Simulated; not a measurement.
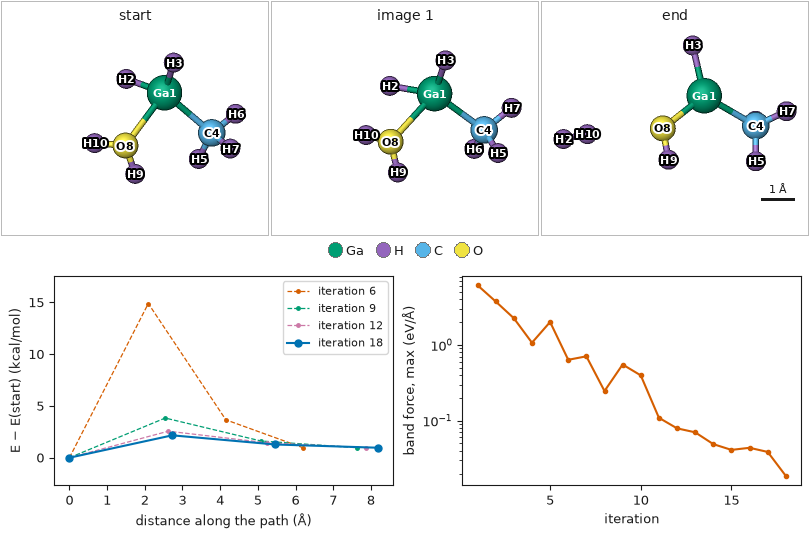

NEB run on CH$_{7}$GaO. Images are numbered from 0 (start) to 3 (end). The plot follows the band through its iterations. Style: ball-and-stick. Shown at a tilt.

The calculation used RKS B3LYP-D4/def2-SVP.

Input file:
```yaml
crystal:
  periodic: [false, false, false]
  atoms:
    - { symbol: Ga, position_ang: [-0.041402, 0.16512, 0.166567] }
    - { symbol: H, position_ang: [-0.209359, 0.517203, 1.707638] }
    - { symbol: H, position_ang: [1.343385, 0.463316, -0.529886] }
    - { symbol: C, position_ang: [-1.693474, 0.001585, -0.943025] }
    - { symbol: H, position_ang: [-2.514883, -0.500575, -0.40355] }
    - { symbol: H, position_ang: [-2.058988, 1.007299, -1.212265] }
    - { symbol: H, position_ang: [-1.509774, -0.537307, -1.887316] }
    - { symbol: O, position_ang: [0.192835, -2.012695, 0.507996] }
    - { symbol: H, position_ang: [-0.636613, -2.460049, 0.281828] }
    - { symbol: H, position_ang: [0.338972, -2.191697, 1.448913] }
basis:
  gaussian: { orbitals: def2-SVP }
hamiltonian:
  xc: b3lyp
  dispersion: d4
neb:
  order_check: false
  images: 2
  f_tol: 0.03
  max_iterations: 60
  climbing: false
  final_atoms:
    - { symbol: Ga, position_ang: [-0.24482313, -0.0704173, -0.66990427] }
    - { symbol: H, position_ang: [1.23398005, -1.87167906, 3.47688463] }
    - { symbol: H, position_ang: [1.08341597, 0.71740362, -0.91575732] }
    - { symbol: C, position_ang: [-1.95990269, 0.04947266, -1.64252723] }
    - { symbol: H, position_ang: [-2.69672893, -0.681422, -1.27647125] }
    - { symbol: H, position_ang: [-2.38340498, 1.06145975, -1.52794945] }
    - { symbol: H, position_ang: [-1.79914231, -0.11941664, -2.72009232] }
    - { symbol: O, position_ang: [-0.10109888, -1.21548593, 0.71775746] }
    - { symbol: H, position_ang: [-0.89238852, -1.735655, 0.90978864] }
    - { symbol: H, position_ang: [0.97079242, -1.68206011, 2.78517111] }
  initial_path:
    images:
      - { positions_ang: [[-0.041402, 0.16512, 0.166567], [-0.209359, 0.517203, 1.707638], [1.343385, 0.463316, -0.529886], [-1.693474, 0.001585, -0.943025], [-2.514883, -0.500575, -0.40355], [-2.058988, 1.007299, -1.212265], [-1.509774, -0.537307, -1.887316], [0.192835, -2.012695, 0.507996], [-0.636613, -2.460049, 0.281828], [0.338972, -2.191697, 1.448913]] }
      - { positions_ang: [[-0.00941901, 0.04979096, 0.05437684], [-0.06538318, 0.17114741, 1.84806094], [1.35850334, 0.13674119, -0.70108641], [-1.70317272, 0.00685864, -0.97550732], [-2.3577482, -0.77588193, -0.64095438], [-2.22071443, 0.93395952, -0.86349383], [-1.50709041, -0.14278122, -2.01723708], [0.11116812, -1.99637077, 0.6116423], [-0.53427902, -2.53212743, 0.1267307], [0.13883451, -1.39913638, 1.69436824]] }
      - { positions_ang: [[-0.07722605, -0.02872147, -0.22444692], [0.41572984, -0.62514661, 2.43780981], [1.271847, 0.22143706, -0.82971018], [-1.79198228, 0.0228212, -1.20867473], [-2.41836351, -0.83616426, -0.93192813], [-2.32885342, 0.95201311, -0.96872198], [-1.60354652, -0.00348444, -2.29482918], [0.01319016, -1.73063441, 0.68156278], [-0.61953753, -2.29066276, 0.33605092], [0.34944131, -1.22925741, 2.13978762]] }
      - { positions_ang: [[-0.24482313, -0.0704173, -0.66990427], [1.23398005, -1.87167906, 3.47688463], [1.08341597, 0.71740362, -0.91575732], [-1.95990269, 0.04947266, -1.64252723], [-2.69672893, -0.681422, -1.27647125], [-2.38340498, 1.06145975, -1.52794945], [-1.79914231, -0.11941664, -2.72009232], [-0.10109888, -1.21548593, 0.71775746], [-0.89238852, -1.735655, 0.90978864], [0.97079242, -1.68206011, 2.78517111]] }
```

Run as
```bash
dft run input.yaml --threads 2 --pin off --max-ram 3072MiB --backend cpu --events-out ev --progress --plain --runs-dir out
```

### Judge this run.

The run is converged, with reservations. The band converged in 18 iterations. The largest component of the band force went from 6.2 to 0.019 eV/Å. No image climbed, so unless symmetry puts the highest image on the saddle point, the true maximum along this path can be higher. So few images resolve the path coarsely. The first iteration put the highest image at 40.50 kcal/mol. The energy climbs by 2.16 kcal/mol to image 1 and then falls by 1.20 kcal/mol, so the end point sits at +0.96 kcal/mol.

Run time: the B3LYP-D4/def2-SVP path search behind this (10 atoms in its input) took 88 s (wall time) on 2 threads of Arm Neoverse V1, with a peak memory of 0.2 GiB. The host was shared, so the time is rough. The program was a development build.
